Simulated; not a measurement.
# Geometry relaxation, with input and output: AlH₇O₄ (part 1 of 2)

- system: AlH₇O₄
- method: RKS PBE0-D4/def2-SVP

The input holds or restrains some coordinates. It belongs to a series of runs on one base structure; here: pulled along the bonds that form and break, towards end A. Figures and captions count atoms from 1; the log counts them from 0 in places.

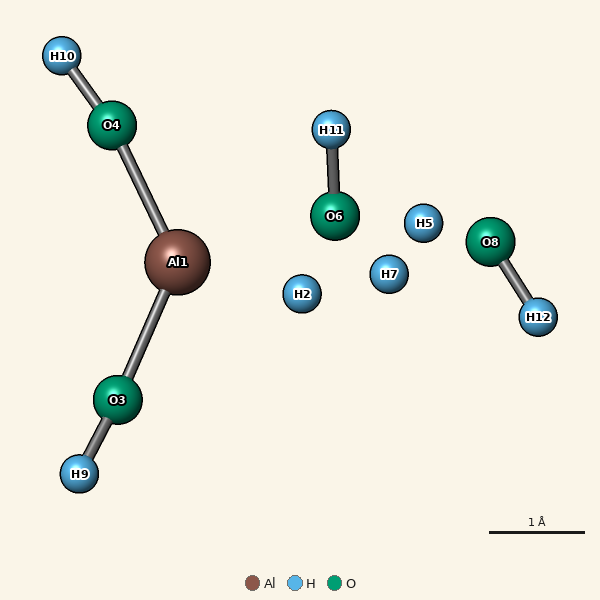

Figure 1. The input geometry (ball-and-stick view, seen on its broad side; atoms are numbered from 1 in the order of the input). Sticks mark near contacts. Bond lengths as drawn: Al–O 1.64 Å and H–O 0.94 to 0.96 Å.

The input:
```yaml
crystal:
  periodic: [false, false, false]
  atoms:
    - { symbol: Al, position_ang: [-0.6002, -0.906, -0.0961] }
    - { symbol: H, position_ang: [1.1243, -0.4026, -0.9774] }
    - { symbol: O, position_ang: [-0.2656, -2.1839, 0.869] }
    - { symbol: O, position_ang: [-1.7808, -0.6427, -1.2041] }
    - { symbol: H, position_ang: [0.5359, 1.451, 0.4757] }
    - { symbol: O, position_ang: [-0.5032, 0.9593, 1.0282] }
    - { symbol: H, position_ang: [1.4346, 0.4929, -0.7108] }
    - { symbol: O, position_ang: [1.5951, 1.6569, -0.2047] }
    - { symbol: H, position_ang: [-0.1828, -2.8987, 1.4785] }
    - { symbol: H, position_ang: [-2.4563, -0.6639, -1.8617] }
    - { symbol: H, position_ang: [-1.2258, 1.5321, 0.7872] }
    - { symbol: H, position_ang: [2.3248, 1.6056, 0.4161] }
basis:
  gaussian: { orbitals: def2-SVP }
hamiltonian:
  xc: pbe0
  dispersion: d4
relax:
  f_tol: 0.15
  max_steps: 25
  restrain:
    - { distance: [0, 5], at: 3.17, k: 30.0 }
    - { distance: [4, 7], at: 2.27, k: 30.0 }
    - { distance: [6, 1], at: 1.92, k: 30.0 }
    - { distance: [0, 1], at: 1.52, k: 30.0 }
    - { distance: [4, 5], at: 0.97, k: 30.0 }
    - { distance: [6, 7], at: 0.97, k: 30.0 }
```

Command:
```bash
dft run input.yaml --threads 2 --pin off --max-ram 3072MiB --backend cpu --events-out ev --progress --plain --runs-dir out
```

The program's output:
```
The last accepted step is kept in [file] (removed where the run ends without a failure and the disk answers)
Engine: dft, aarch64-unknown-linux-gnu
Functional definition: PBE0
  parameter a = 0.25
  parameter kappa = 0.804
  parameter beta = 0.06672455060314922
  exchange = (1 - a)*pbe_x(kappa = kappa, mu = beta*pi^2/3) + a*exact_x
  correlation = pbe_c(beta = beta)
1113 factors; integrals over basis functions are off by at most 3.4e-4 eV
mean field evaluation 1: about -14867.2923 eV, gradient 9.0e1 eV
mean field evaluation 2: about -14849.8661 eV, gradient 1.3e2 eV
mean field evaluation 4: about -14880.9945 eV, gradient 3.0e0 eV
mean field evaluation 8: about -14881.0078 eV, gradient 8.6e-2 eV
mean field -14881.00785873 eV, -546.8669520987 hartree, gradient 3.8e-5 eV, S^2 0.000000; 0 other end points of the search recorded, 0 dependent functions left out
the calculation of the forces begins
reference -14881.00788939 eV, -546.8669532256 hartree; 26, 26 occupied and 83, 83 virtual orbitals, 1113 factors
relax step   1: F+E_penalty+E_count = -14881.17775304 eV  Δ(F+E_penalty+E_count) = +0.000e0 eV  max|allowed force component| = 2.976e0 eV/Å  E_restraint = 48.96251283 eV  max|allowed force component, restraints' pulls added| = 3.498e1 eV/Å  Δτ_max = 0.0000 Å  (24 SCF iters, accepted)
  distance Al 0 - O 5 = 2.1801 Å
  distance H 4 - O 7 = 1.2756 Å
  distance H 6 - H 1 = 0.9845 Å
  distance Al 0 - H 1 = 2.0010 Å
  distance H 4 - O 5 = 1.2754 Å
  distance H 6 - O 7 = 1.2794 Å
these checks for a lower state are left out or cut short: starts, cluster_reference, orbital_swaps, neighbouring_geometries, increment
1113 factors; integrals over basis functions are off by at most 8.2e-4 eV
mean field evaluation 16: about -14879.6341 eV, gradient 2.0e1 eV
mean field -14881.26494911 eV, -546.8763999962 hartree, gradient 3.9e-5 eV, S^2 0.000000; 0 other end points of the search recorded, 0 dependent functions left out
[... from here on the field's lines of each further geometry are left out, up to the last ...]
relax step   2: F+E_penalty+E_count = -14881.41626525 eV  Δ(F+E_penalty+E_count) = -2.385e-1 eV  max|allowed force component| = 2.617e0 eV/Å  E_restraint = 22.35282511 eV  max|allowed force component, restraints' pulls added| = 2.330e1 eV/Å  Δτ_max = 0.1950 Å  (28 SCF iters, accepted)
relax step   3: F+E_penalty+E_count = -14881.57497947 eV  Δ(F+E_penalty+E_count) = -1.587e-1 eV  max|allowed force component| = 2.241e0 eV/Å  E_restraint = 5.78548617 eV  max|allowed force component, restraints' pulls added| = 9.996e0 eV/Å  Δτ_max = 0.1913 Å  (28 SCF iters, accepted)
relax step   4: F+E_penalty+E_count = -14881.26904893 eV  Δ(F+E_penalty+E_count) = +3.059e-1 eV  max|allowed force component| = 2.591e0 eV/Å  E_restraint = 0.24285800 eV  max|allowed force component, restraints' pulls added| = 3.830e0 eV/Å  Δτ_max = 0.1980 Å  (28 SCF iters, accepted)
relax step   5: F+E_penalty+E_count = -14881.45146065 eV  Δ(F+E_penalty+E_count) = -1.824e-1 eV  max|allowed force component| = 1.326e0 eV/Å  E_restraint = 0.01627614 eV  max|allowed force component, restraints' pulls added| = 1.074e0 eV/Å  Δτ_max = 0.1987 Å  (26 SCF iters, accepted)
relax step   6: F+E_penalty+E_count = -14881.49870329 eV  Δ(F+E_penalty+E_count) = -4.724e-2 eV  max|allowed force component| = 9.807e-1 eV/Å  E_restraint = 0.01082782 eV  max|allowed force component, restraints' pulls added| = 8.365e-1 eV/Å  Δτ_max = 0.2000 Å  (26 SCF iters, accepted)
relax step   7: F+E_penalty+E_count = -14881.47086108 eV  Δ(F+E_penalty+E_count) = +2.784e-2 eV  max|allowed force component| = 1.248e0 eV/Å  E_restraint = 0.02493241 eV  max|allowed force component, restraints' pulls added| = 1.698e0 eV/Å  Δτ_max = 0.1911 Å  (27 SCF iters, rejected (line search))
relax step   8: F+E_penalty+E_count = -14881.52378500 eV  Δ(F+E_penalty+E_count) = -2.508e-2 eV  max|allowed force component| = 7.052e-1 eV/Å  E_restraint = 0.01086705 eV  max|allowed force component, restraints' pulls added| = 6.030e-1 eV/Å  Δτ_max = 0.0955 Å  (24 SCF iters, accepted)
relax step   9: F+E_penalty+E_count = -14881.54976733 eV  Δ(F+E_penalty+E_count) = -2.598e-2 eV  max|allowed force component| = 5.874e-1 eV/Å  E_restraint = 0.01036403 eV  max|allowed force component, restraints' pulls added| = 3.923e-1 eV/Å  Δτ_max = 0.1000 Å  (24 SCF iters, accepted)
relax step  10: F+E_penalty+E_count = -14881.58520703 eV  Δ(F+E_penalty+E_count) = -3.544e-2 eV  max|allowed force component| = 7.151e-1 eV/Å  E_restraint = 0.01050227 eV  max|allowed force component, restraints' pulls added| = 4.375e-1 eV/Å  Δτ_max = 0.1498 Å  (26 SCF iters, accepted)
relax step  11: F+E_penalty+E_count = -14881.65775588 eV  Δ(F+E_penalty+E_count) = -7.255e-2 eV  max|allowed force component| = 6.841e-1 eV/Å  E_restraint = 0.01114571 eV  max|allowed force component, restraints' pulls added| = 6.796e-1 eV/Å  Δτ_max = 0.2000 Å  (28 SCF iters, accepted)
relax step  12: F+E_penalty+E_count = -14881.73086356 eV  Δ(F+E_penalty+E_count) = -7.311e-2 eV  max|allowed force component| = 6.399e-1 eV/Å  E_restraint = 0.00943411 eV  max|allowed force component, restraints' pulls added| = 2.396e-1 eV/Å  Δτ_max = 0.1999 Å  (27 SCF iters, accepted)
relax step  13: F+E_penalty+E_count = -14881.75314304 eV  Δ(F+E_penalty+E_count) = -2.228e-2 eV  max|allowed force component| = 9.320e-1 eV/Å  E_restraint = 0.00410229 eV  max|allowed force component, restraints' pulls added| = 8.904e-1 eV/Å  Δτ_max = 0.2000 Å  (27 SCF iters, accepted)
the calculation of the forces begins
reference -14881.63869988 eV, -546.8901350836 hartree; 26, 26 occupied and 83, 83 virtual orbitals, 1113 factors
relax step  14: F+E_penalty+E_count = -14881.77680815 eV  Δ(F+E_penalty+E_count) = -2.367e-2 eV  max|allowed force component| = 5.105e-1 eV/Å  E_restraint = 0.00928933 eV  max|allowed force component, restraints' pulls added| = 5.678e-2 eV/Å  Δτ_max = 0.0796 Å  (24 SCF iters, accepted)
```

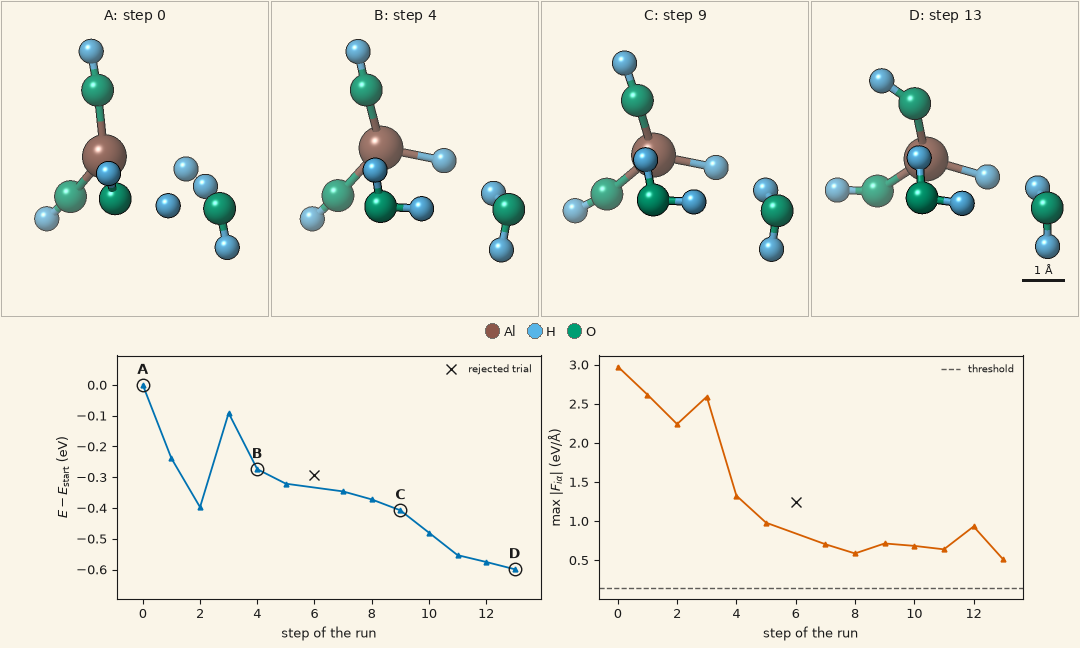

Figure 2. Frames of the restrained relaxation (ball-and-stick view, seen at a tilt) above the curves, on which the letters mark them (the first geometry is step 0 here and step 1 in the log).

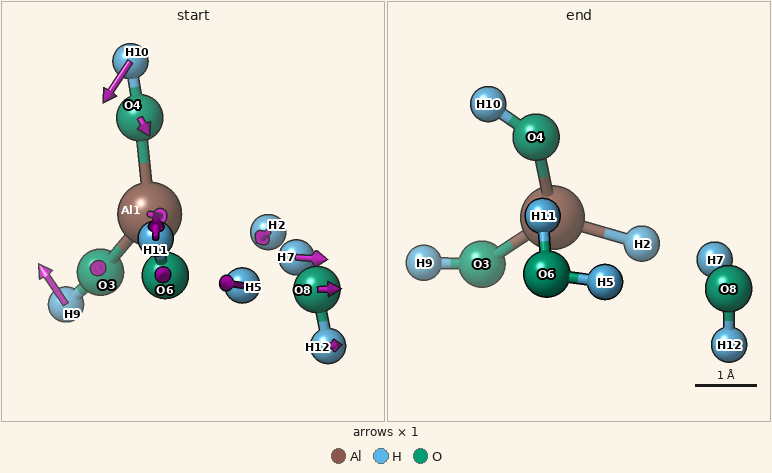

Figure 3. Before (left) and after (right) the restrained relaxation, at one scale (ball-and-stick view, seen at a tilt). The pink arrows give the displacements, at true length. H10 moves most after the best rigid fit: 0.85 Å. By element the largest moves are H 0.85 Å, Al 0.63 Å, O 0.54 Å. Among the contacts that change: Al1–H2 2.001 → 1.538 Å, H5–O6 1.275 → 0.969 Å, Al1–O4 1.640 → 1.711 Å, Al1–O3 1.636 → 1.692 Å. New bonds form: Al1–H2 (2.00 → 1.54 Å), H5–O6 (1.28 → 0.97 Å), H7–O8 (1.28 → 0.97 Å). Among the angles that change: Al1–O3–H9 172.4° → 130.3°, Al1–O4–H10 169.4° → 127.7°, O3–Al1–O4 132.1° → 126.3°. After 13 geometry steps the energy has fallen by 0.599 eV. Largest force component: 3 eV/Å at the start, 0.51 eV/Å at the end. The line search rejected the trial step at point 6 (counted from 0) and went back. (Atoms are counted from 1 in the order of the input.)

```
  distance Al 0 - O 5 = 3.1544 Å
  distance H 4 - O 7 = 2.2628 Å
  distance H 6 - H 1 = 1.9208 Å
  distance Al 0 - H 1 = 1.5378 Å
  distance H 4 - O 5 = 0.9686 Å
  distance H 6 - O 7 = 0.9679 Å
1113 factors; integrals over basis functions are off by at most 8.7e-4 eV
mean field -14881.63866900 eV, -546.8901339488 hartree, gradient 6.5e-5 eV, S^2 0.000000; 1 other end points of the search recorded, 0 dependent functions left out
the calculation of the forces begins
reference -14881.63869988 eV, -546.8901350836 hartree; 26, 26 occupied and 83, 83 virtual orbitals, 1113 factors
Total energy: -14881.77683903 eV, -546.8952116038 hartree
Atom 0 at    -0.170144    -1.292732    -0.332302 Å, force    -0.510532     0.255491     0.385280 eV/Å
Atom 1 at     1.214485    -0.832037    -0.817482 Å, force     0.478877     0.135646    -0.179087 eV/Å
Atom 2 at    -0.228566    -2.650864     0.675367 Å, force    -0.007103     0.006290     0.006456 eV/Å
Atom 3 at    -1.511351    -0.471875    -1.006635 Å, force    -0.025247    -0.004640    -0.024319 eV/Å
Atom 4 at    -0.007435     1.894859     0.801544 Å, force     0.165740    -0.029891    -0.112701 eV/Å
Atom 5 at    -0.751701     1.409595     1.187329 Å, force     0.089954    -0.384765    -0.231166 eV/Å
Atom 6 at     1.723333     1.018659    -0.892291 Å, force     0.006795     0.062987     0.015962 eV/Å
Atom 7 at     1.887083     1.856049    -0.435283 Å, force    -0.192642    -0.038810     0.100534 eV/Å
Atom 8 at    -0.954584    -3.016402     1.179154 Å, force    -0.016593    -0.014823     0.013312 eV/Å
Atom 9 at    -2.428244    -0.750163    -1.009303 Å, force    -0.005420     0.006795     0.016565 eV/Å
Atom 10 at    -1.306691     1.225928     0.414417 Å, force     0.009660     0.001250     0.001735 eV/Å
Atom 11 at     2.533815     1.608983     0.235386 Å, force     0.006511     0.004467     0.007429 eV/Å
Dipole moment:    -0.245540    -0.452448    -0.110076 e Å
```

Trajectory as extended XYZ (Å, eV, eV/Å), 14 frames, from step=1 to step=14:
```
12
Properties=species:S:1:pos:R:3:forces:R:3 step=1 energy=-14881.17775
Al   -0.6002   -0.9060   -0.0961    1.6829   2.9762   0.6457
H     1.1243   -0.4026   -0.9774   -0.9742  -0.7636   0.2406
O    -0.2656   -2.1839    0.8690    0.0729  -0.4696   0.2429
O    -1.7808   -0.6427   -1.2041   -0.4781   0.1058  -0.2873
H     0.5359    1.4510    0.4757   -0.0015  -0.2573   0.0091
O    -0.5032    0.9593    1.0282    1.6615  -1.7514  -1.5924
H     1.4346    0.4929   -0.7108   -0.0284   1.0049   0.6715
O     1.5951    1.6569   -0.2047   -1.5270  -0.8372   0.1100
H    -0.1828   -2.8987    1.4785   -0.0214  -0.0981   0.1106
H    -2.4563   -0.6639   -1.8617   -0.1154  -0.1124  -0.1309
H    -1.2258    1.5321    0.7872   -0.5275   0.3101  -0.2293
H     2.3248    1.6056    0.4161    0.2563  -0.1073   0.2095
```

Cost: the PBE0-D4/def2-SVP relaxation behind this (12 atoms in its input) needed 39 s of wall time on 2 threads of Arm Neoverse V1, with a peak memory of 0.23 GiB. The host was shared with other jobs. The program was a development build.
